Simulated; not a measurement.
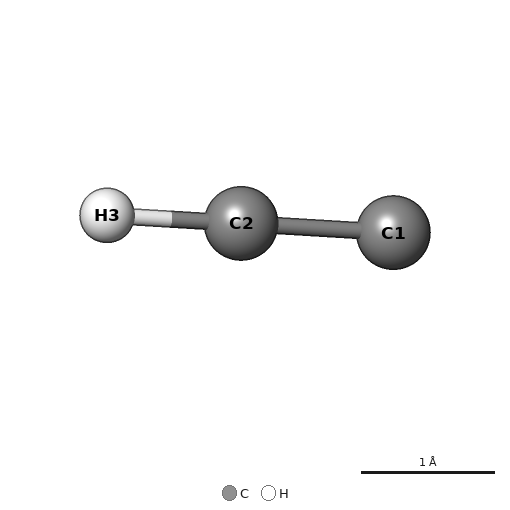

Charge 0, doublet. Geometry: a fixed input geometry, not necessarily a minimum. Basis: pcseg-2. Computed at fixed atoms with the program. R, U and RO name restricted, unrestricted and restricted open-shell orbitals; core potentials come with def2 and Stuttgart sets past Kr, some runs use density fitting (about 1 meV), and each entry rests on the lowest determinant that the runs found.

```xyz
3
charge 0, multiplicity 2
C     0.0000    0.0000    0.0000
C     0.0000    0.0000    1.2077
H     0.0000    0.0000    2.2703
```

Give total energies (hartree) and ⟨S²⟩ of the determinant for RO-PBE; ROHF; U-PBE.

```csv
method,energy (Eh),⟨S²⟩
ROHF,-76.1590,0.75
RO-PBE,-76.5311,0.75
U-PBE,-76.5335,0.77
```
